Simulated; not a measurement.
# Static equation of state of random alloy of the diamond Si-Ge line, x = 0.5 (64 atoms)

The cell holds 64 atoms: 32 Si and 32 Ge. Cell: a = 11.221 Å, b = 11.217 Å, c = 11.220 Å, α = 90.0°, β = 90.0°, γ = 90.0°. It derives from Si (diamond Si-Ge) and Ge, repeated 2×2×2. The starting structure: Diamond Si-Ge: 64 atoms, 32 of 64 Si sites given to Ge at random, cell and internal coordinates interpolated linearly between the end members (Vegard's rule); not relaxed, displaced by a Gaussian of 0.02 Å. Lattice constants are starting values near those of PBE.

Calculated with an electronic-structure code: Kohn-Sham DFT, PBE, PAW (set soft_2), plane waves; cutoff 420 eV, Γ point, fixed occupations. Cell and atoms were relaxed first, to V0 = 22.067 Å³ an atom at a residual P0 = 0.001 GPa. The cell was then scaled evenly, and the atoms were relaxed at each volume.

| volume (Å³/atom) | pressure (GPa) |
| --- | --- |
| 19.861 | 10.13 |
| 20.743 | ? |
| 21.405 | 2.489 |
| 22.729 | -2.110 |
| 23.391 | -3.899 |

**Question.** Fit the third-order Birch–Murnaghan equation to the rows given and interpolate to the withheld row.

**Working.**

Take the Eulerian strain f = ½[(V0/V)^(2/3) − 1] and the normalised pressure F = (P − P0) / [3f(1 + 2f)^(5/2)]. The third-order Birch–Murnaghan equation is then the line F = B0 + (3/2)B0(B′ − 4) f, so u = f and v = F.

```
      u = f  v = F (GPa)
  0.0363831      77.8410
  0.0102568      76.8475
-0.00975657      75.7758
 -0.0190504      75.1907
```

With n = 4: mean u = 0.00445823, mean v = 76.4137, Σ(u − ū)² = 0.0018075, Σ(u − ū)(v − v̄) = 0.085902. Slope b = 0.085902 / 0.0018075 = 47.524; intercept a = v̄ − b ū = 76.202.

So B0 = a = 76.2 GPa and B′ = 4 + 2b/(3a) = 4.42. At the withheld volume f = 0.02106, F = a + b f = 77.20 GPa, and P = P0 + 3f(1 + 2f)^(5/2) F.

Prediction at 20.743: 5.408 GPa. The run gave 5.420 GPa, so the fit is low by 0.013 GPa (0.23 % of the value).

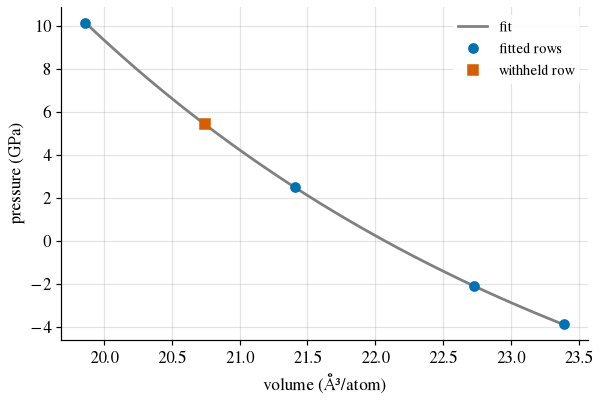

The fit, the rows that it rests on and the withheld row.

B′ = 4.4 lies in the range of 3 to 6 that is common for dense crystals. Among the rows given, the largest miss of the fit is at 19.861, by 0.012 GPa (0.083 % of the range of the table).

Limits: Static cells at zero temperature; the cell shape is held. The program notes that the SCF threshold of these relaxations is loose for the stress. Only the Γ point is sampled, in a cell whose shortest periodic width is 11 Å.

Measured cost of this study's runs, whether or not they are used above (PBE, SiGe, 64 atoms, k-mesh 1×1×1, cutoff 420 eV), all on 4 threads of Arm Neoverse V1, shared host:

| run | runs | wall time |
| --- | --- | --- |
| SCF and DOS | 1 | 24 s |
| relaxation of atoms | 5 | 30 to 32 s each |

[Logs are printed without paths, hosts, clocks, repeated set-up lines and the standing remarks that a program may print on its own settings, such as how far it seeks lower states.]

[Hosts, paths, dates, database ids (printed as entryN), source tags and the programs' standing remarks are cut or masked in the printed files.]
